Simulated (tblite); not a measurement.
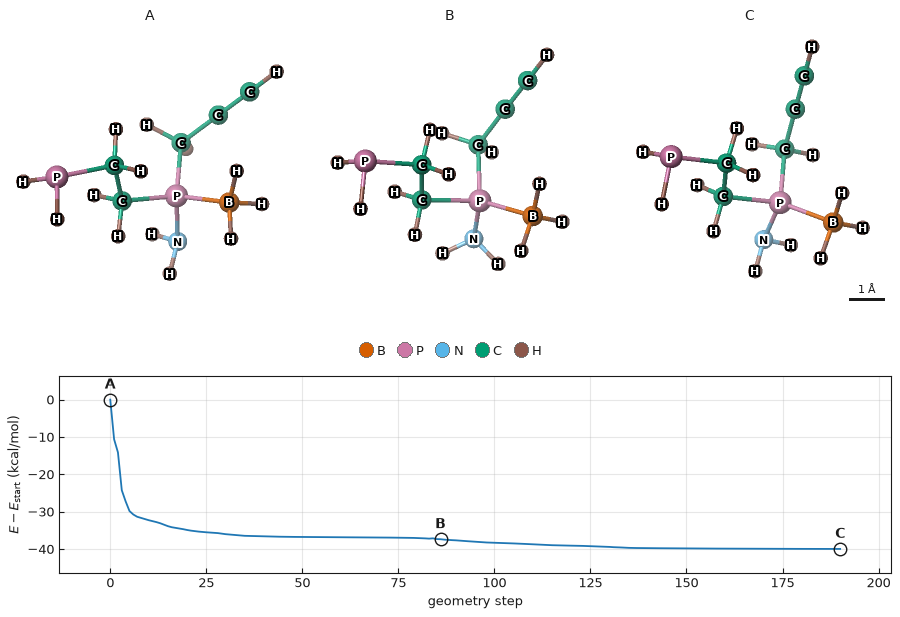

Frames of a relaxation of C₅H₁₄BNP₂, marked on the history of the run. A ball-and-stick model, seen at a tilt.

Computed with tblite 0.8.0, GFN2-xTB geometry optimisation, gas phase. 

**What happens along the run?**

Over 190 geometry steps the energy falls by 40.0 kcal/mol. The atom that moves furthest after the best rigid fit is an H atom (2.06 Å). Largest moves by element: H 2.06 Å, C 1.43 Å, P 0.75 Å, B 0.59 Å, N 0.41 Å. Among the contacts that change: N–P 1.776 → 1.704 Å, B–P 1.853 → 1.923 Å, C–P 1.794 → 1.847 Å, H–P 1.446 → 1.396 Å. Among the angles between lasting bonds that change: H–P–H 109.2° → 91.6°, C–P–H 111.6° → 95.6°, C–P–H 107.8° → 95.3°. Among other motions, groups turn about N–P by about 130°, C–P by about 50°. Cost: 2 s on 1 thread of Arm Neoverse V1, with other jobs on the host. From step 0 to 86: H atoms move most (1.02 Å), energy −37.4 kcal/mol. From step 86 to 190: an H atom moves most (1.01 Å), energy −2.60 kcal/mol.

```json
{"step": "0", "E − E(0), kcal/mol": "0.00"}
{"step": "1", "E − E(0), kcal/mol": "-10.62"}
{"step": "2", "E − E(0), kcal/mol": "-14.12"}
{"step": "3", "E − E(0), kcal/mol": "-24.25"}
{"step": "4", "E − E(0), kcal/mol": "-27.23"}
{"step": "5", "E − E(0), kcal/mol": "-29.81"}
{"step": "6", "E − E(0), kcal/mol": "-30.74"}
{"step": "7", "E − E(0), kcal/mol": "-31.35"}
{"step": "8", "E − E(0), kcal/mol": "-31.65"}
{"step": "9", "E − E(0), kcal/mol": "-31.98"}
{"step": "10", "E − E(0), kcal/mol": "-32.26"}
{"step": "19", "E − E(0), kcal/mol": "-34.67"}
{"step": "29", "E − E(0), kcal/mol": "-35.86"}
{"step": "38", "E − E(0), kcal/mol": "-36.53"}
{"step": "48", "E − E(0), kcal/mol": "-36.74"}
{"step": "57", "E − E(0), kcal/mol": "-36.81"}
{"step": "67", "E − E(0), kcal/mol": "-36.87"}
{"step": "76", "E − E(0), kcal/mol": "-36.95"}
{"step": "86", "E − E(0), kcal/mol": "-37.36"}
{"step": "95", "E − E(0), kcal/mol": "-38.03"}
{"step": "105", "E − E(0), kcal/mol": "-38.48"}
{"step": "114", "E − E(0), kcal/mol": "-38.93"}
{"step": "124", "E − E(0), kcal/mol": "-39.18"}
{"step": "133", "E − E(0), kcal/mol": "-39.57"}
{"step": "143", "E − E(0), kcal/mol": "-39.77"}
{"step": "152", "E − E(0), kcal/mol": "-39.84"}
{"step": "162", "E − E(0), kcal/mol": "-39.89"}
{"step": "171", "E − E(0), kcal/mol": "-39.93"}
{"step": "181", "E − E(0), kcal/mol": "-39.95"}
{"step": "190", "E − E(0), kcal/mol": "-39.96"}
```
